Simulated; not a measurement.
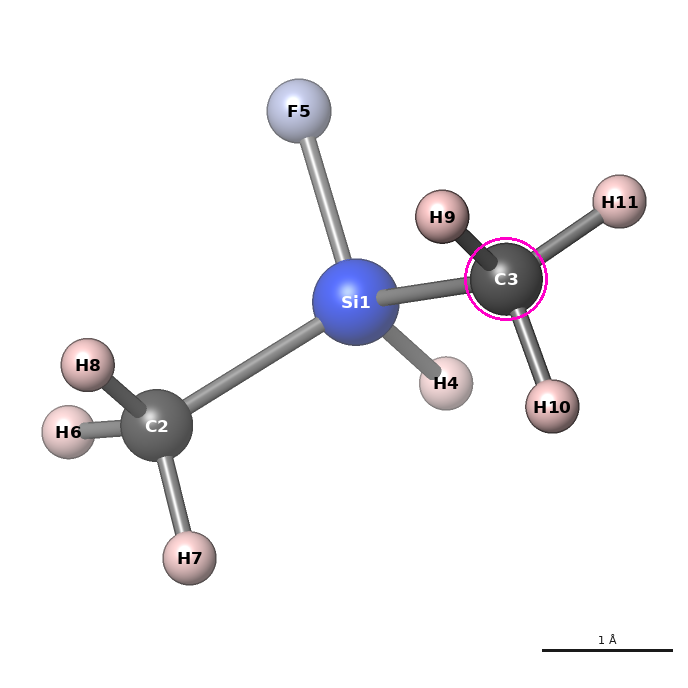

Orthographic view. Atoms fade into the background with distance from the viewer. Computed geometry: PBE0-D4/def2-TZVP optimisation.

> Name the neighbours of the circled atom.

The circled atom is C3; it is bonded to Si1, H9, H10, H11.

> Of C2 and H8, which is nearer the viewer?

H8; the bond to C2 points away from the viewer, so it looks shorter than its 1.09 Å.

> Which atom is farthest from the viewer?

H4, 1.8 Å behind the mean position.

> Which two atoms are farthest apart in space?

H6 and H11, 4.87 Å.

The PBE0-D4/def2-TZVP relaxation behind this (11 atoms in its input) took 8 s of wall time on 8 threads of Intel Xeon at 2.5 GHz. The host was shared, and the program was a development build.
